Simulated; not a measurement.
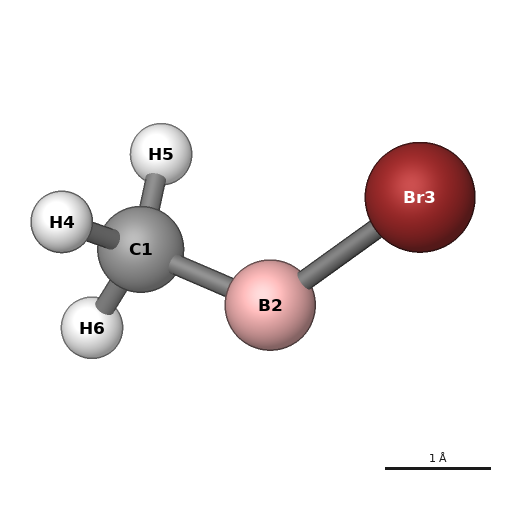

Simulated data, not a measurement (program: the program).

Orthographic view with a scale bar. The species is neutral and a spin doublet. Geometry: moved along internal coordinates away from the minimum.

Reconstruct the coordinates (Å) as seen: x to the right, y up, z towards the viewer, origin at the mean of the atomic positions.

```xyz
6
CH3BBr
C   -0.48  -0.06  -0.29
B    0.76  -0.60   0.46
Br   2.19   0.43   1.12
H   -1.24   0.20   0.50
H   -0.29   0.85  -0.86
H   -0.95  -0.82  -0.93
```

The run behind this (6 atoms in its input) took 0.85 s of wall time on 4 threads (processor not recorded). The program was a development build.
